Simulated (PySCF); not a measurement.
H8NOPSi2

```yaml
atoms:
  - { symbol: N, position_ang: [0.3718, 1.5723, -1.0929] }
  - { symbol: Si, position_ang: [0.2902, 0.3394, 0.1267] }
  - { symbol: O, position_ang: [0.4189, 1.0875, 1.5728] }
  - { symbol: Si, position_ang: [-1.7016, -0.8219, 0.4212] }
  - { symbol: P, position_ang: [2.1886, -0.8105, -0.3096] }
  - { symbol: H, position_ang: [-0.3192, 2.3059, -1.0881] }
  - { symbol: H, position_ang: [0.5815, 1.3082, -2.0417] }
  - { symbol: H, position_ang: [1.1564, 1.6622, 1.7672] }
  - { symbol: H, position_ang: [-2.8607, 0.0777, 0.4446] }
  - { symbol: H, position_ang: [-1.7418, -1.6143, 1.6529] }
  - { symbol: H, position_ang: [-1.9402, -1.7635, -0.6836] }
  - { symbol: H, position_ang: [1.9033, -1.8278, 0.5824] }
  - { symbol: H, position_ang: [1.6484, -1.5148, -1.3695] }
```

Geometry: GFN2-xTB.

Computed with PySCF 2.14.0, PBE0/def2-SVPD, SCF density, gas phase.

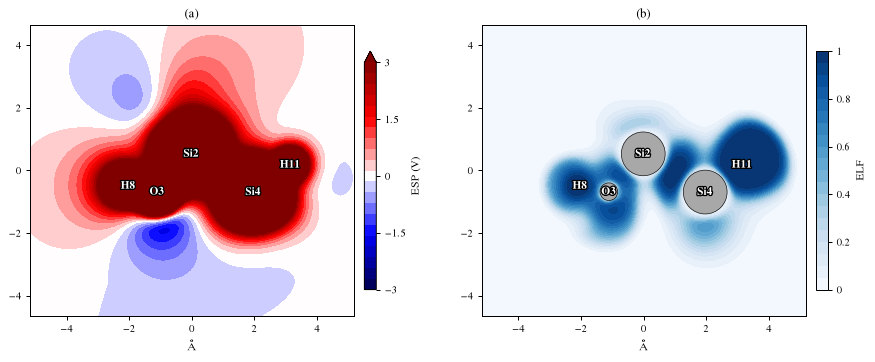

Figure 1. (a) electrostatic potential; (b) ELF on the plane of atoms Si2, O3 and H8. Grey discs cover the atomic cores in the ELF map.

**Read the bonding off the picture.**

The section cuts through Si, O and H sites.
Si–O (1.63 Å): the ELF peaks at about 0.90 between the atoms: a polar covalent bond.
Si–Si (2.32 Å): the ELF peaks at about 1 between the atoms (localised, covalent bonding).
O–H (0.96 Å): the ELF climbs to about 1 towards the hydrogen, as it does in any bond to H; a covalent bond by its length.
The ELF also peaks beside O3, away from the bonds: lone-pair regions.
In this plane, outside the dense part of the molecule, the potential is most negative (−1.6 V) near O3.

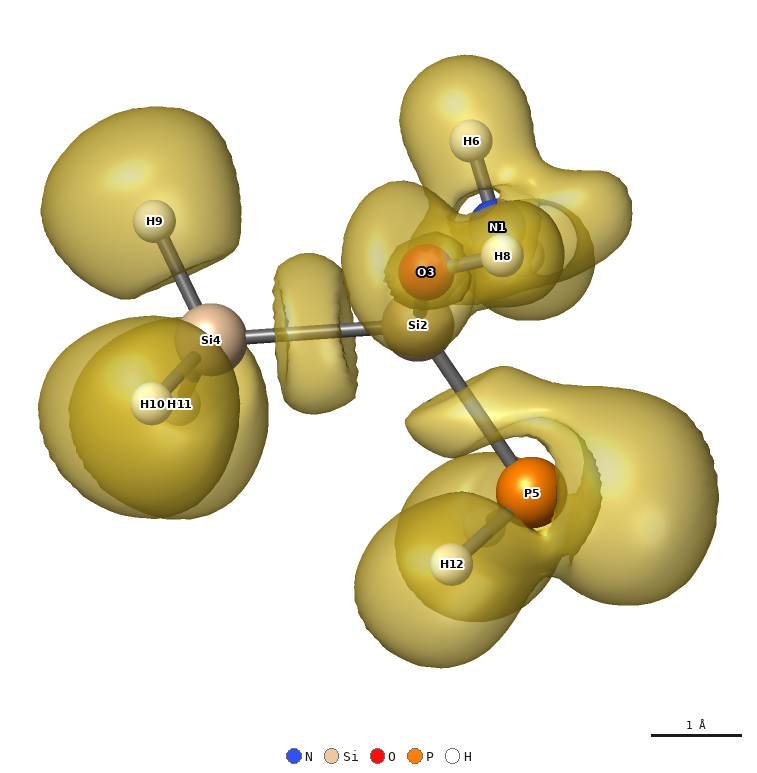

Figure 2. Isosurface of the electron localisation function at 0.75 (yellow), seen across its widest extent. Core shells and regions of very low density are left out.

**Identify the bonds, lone pairs and shells in this picture.**

The surface consists of one region between bonded Si–Si atoms (shared pairs), three regions around hydrogen nuclei, one joined region spread over several atoms (H, N), in which their bonds and any lone pairs are merged, one joined region spread over several atoms (H, O), in which their bonds and any lone pairs are merged and one joined region spread over several atoms (H, P), in which their bonds and any lone pairs are merged.


 Si–N (1.74 Å): the ELF peaks at about 0.90 between the atoms; a polar covalent bond.

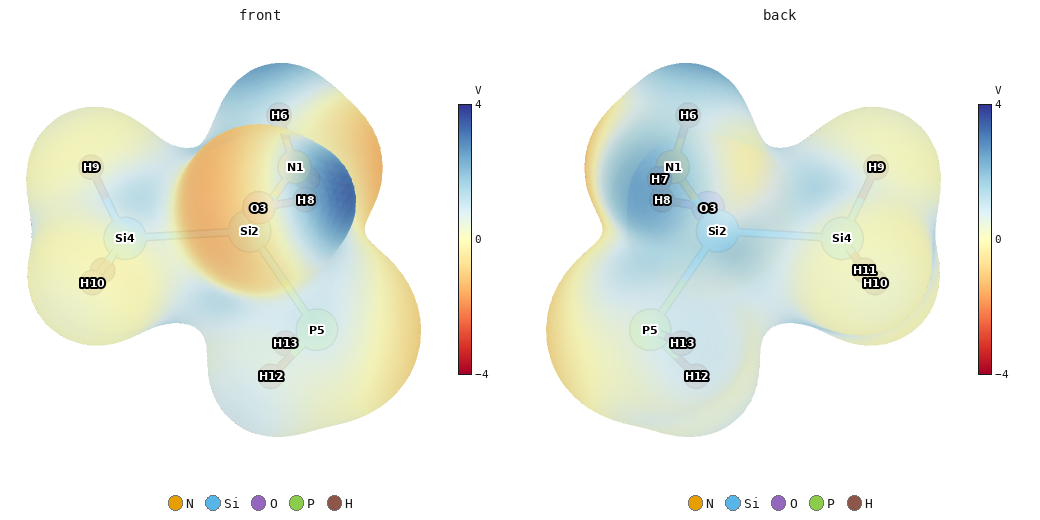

Figure 3. The molecular electrostatic potential painted on the density surface at 0.004 e/bohr³, seen from the front and from behind; the colour scale runs from red (negative) to blue (positive).

**Where is the surface potential most negative and most positive?**

The most negative region (about −1.4 V) lies over O3, the most positive (about +3.3 V) over H8. O3 is a likely acceptor of a hydrogen bond.

**How polar is the molecule by this calculation?**

Its dipole moment is 1.43 D.

Cost: a run of the TDDFT PBE0/def2-SVPD calculation behind this (13 atoms in its input) needed 20 s of wall time on one thread of AMD EPYC 7B13, with a peak memory of 0.74 GiB. The host was shared with other jobs.
